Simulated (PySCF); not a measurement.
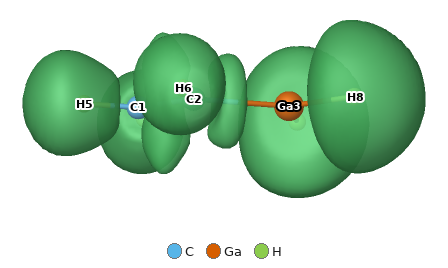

The picture shows: C₂H₅Ga. Isosurface of the electron localisation function at 0.75 (green), seen from one side. Only the valence region is drawn (cores and ρ < 0.01 e/Å³ removed).

Geometry: PBE0-D3(BJ)/def2-SVP.

The calculation used DFT single point, gas phase, functional wB97X in PySCF.

```xyz
8

C     1.2953    0.2199   -0.4881
C     0.4311   -0.4424    0.2965
Ga   -1.4650    0.0181    0.3053
H     0.9712    1.0350   -1.1472
H     2.3678   -0.0134   -0.5162
H     0.8305   -1.2459    0.9292
H    -1.9171    1.1872   -0.6461
H    -2.4955   -0.7398    1.2175
```

Question: What do the ELF domains correspond to?

Answer: At this value the surface marks out one region between bonded C–C atoms (shared pairs), five regions around hydrogen nuclei and one lobe of the valence shell of C pointing towards Ga (polar bonds).

Values along some short contacts:
C–C (1.34 Å): the ELF peaks at about 0.90 between the atoms (a multiple bond). C–Ga (1.95 Å): the ELF peaks at about 0.95 in the valence shell of C, 0.7 Å from its nucleus, and is about 0.55 at the midpoint.

The PySCF run behind this (8 atoms in its input) took 18 s of wall time on one thread of Intel Xeon at 2.5 GHz, with a peak memory of 0.59 GiB. The host was shared with other jobs.
